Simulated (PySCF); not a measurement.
# Polarizability calculation of Si$_{3}$H$_{8}$O

Si$_{3}$H$_{8}$O, computed with B3LYP/6-31G*, RKS (PySCF 2.14.0).

The geometry comes from this level: PBE0-D4/def2-TZVP.

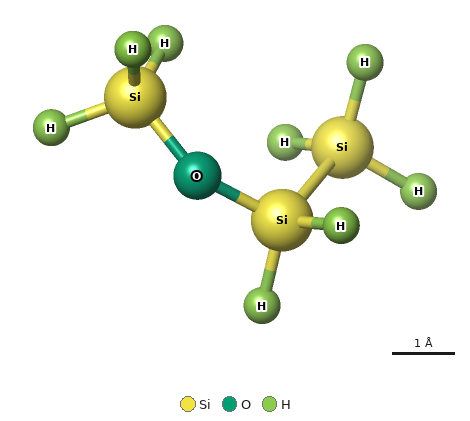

Figure 1. The input geometry (ball-and-stick view, seen at a tilt). Bond lengths as drawn: H–Si 1.48 to 1.49 Å, O–Si 1.63 to 1.64 Å and Si–Si 2.35 Å.

Key numbers:

| quantity | value |
| --- | --- |
| outcome | converged |
| total energy | −948.570942 hartree |
| basis functions | 84 |
| HOMO | −7.65 eV |
| LUMO | −0.39 eV |
| dipole moment | 0.30 D |
| hardware | 1 thread of Arm Neoverse V1, 24 GiB of memory available, shared host |
| wall time | 2.5 min |
| peak memory | 0.34 GiB |

Input file (input.py):
```python
import numpy
from pyscf import gto, dft
from pyscf.prop.polarizability import rks

molecule = gto.M(
    atom='''
Si    -0.850500     1.999900    -0.086300
O     -0.424100     0.848200     0.991300
Si     0.225100    -0.644500     1.193500
Si     0.750800    -1.650100    -0.861200
H     -0.575600     1.524000    -1.469700
H     -2.298500     2.292600     0.054800
H     -0.067300     3.233500     0.173500
H     -0.749200    -1.490400     1.934500
H      1.454200    -0.523300     2.023800
H      1.749100    -0.841100    -1.611900
H     -0.464700    -1.805800    -1.705700
H      1.327600    -2.998200    -0.602500
''',
    charge=0,
    basis='6-31g*',
    max_memory=1860,
    verbose=3,
)

mf = dft.RKS(molecule)
mf.xc = 'b3lyp'
mf.conv_tol = 1e-10
mf.grids.level = 1
mf.kernel()
if not mf.converged:
    mf = mf.newton().run(mf.mo_coeff, mf.mo_occ)

energy = mf.e_tot
print(f'total energy: {energy:.8f} hartree')
pol = rks.Polarizability(mf)
alpha = pol.polarizability()
print('isotropic polarizability %.4f bohr^3' % (numpy.trace(alpha) / 3))
alpha_w = pol.polarizability_with_freq(freq=0.0774)
```

Launched with:
```bash
OMP_NUM_THREADS=1 python input.py
```

What the program printed:
```
converged SCF energy = -948.570942334817
total energy: -948.57094233 hartree
isotropic polarizability 69.4154 bohr^3
```

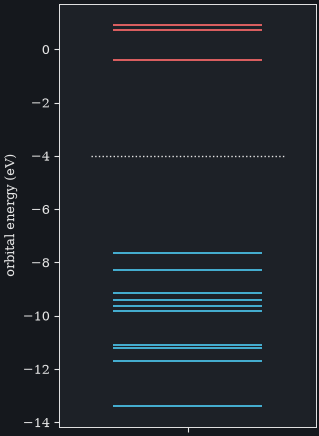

Figure 2. Orbital energies near the frontier; the dotted line parts filled from empty levels, and levels within 0.02 eV of each other stand side by side. Highest filled −7.65 eV, lowest empty −0.39 eV, 7.26 eV apart.
